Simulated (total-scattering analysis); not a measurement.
# From S(Q) to G(r): range and window, shown on liquid Se

109 atoms of liquid Se at 600 K were simulated by ab initio molecular dynamics, DFT, PBE, plane waves, PAW, Langevin thermostat, no spin, fixed volume, run in the unnamed code. The density is 3.90 g/cm³, the mean pressure 1.1 GPa. All curves are averages over 1.9 ps. That is long enough for bond lengths and angles, too short for slow changes of the network. How it was made: a classical melt of Si with the elements renamed and the cell rescaled, then run at 980 K with the same functional and set to 600 K at once.

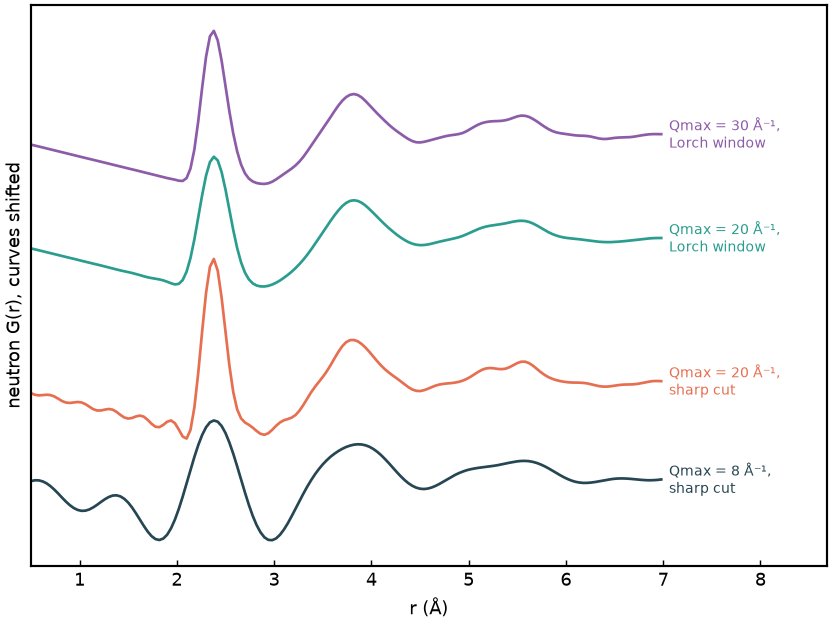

G(r) is the sine transform of Q(S(Q) − 1), and S(Q) is only known up to some Qmax. With a sharp cut and a larger Qmax narrow peaks get sharper: the one at 2.38 Å rises from 0.9 Å⁻² at 8 Å⁻¹ to 1.9 Å⁻² at 20 Å⁻¹. A sharp cut also leaves ripples where there are no pairs, well below the first peak at 2.38 Å. A Lorch window, which fades S(Q) − 1 out towards Qmax, takes most of them away and widens the peaks in return.

The run (unnamed code, dynamics of 828 steps, PBE, Se, 109 atoms, k-mesh 1×1×1, cutoff 420 eV) took 18 min on 1 × NVIDIA GB200 (shared by up to 3 runs) with 16 threads of Arm Neoverse V2, shared host.
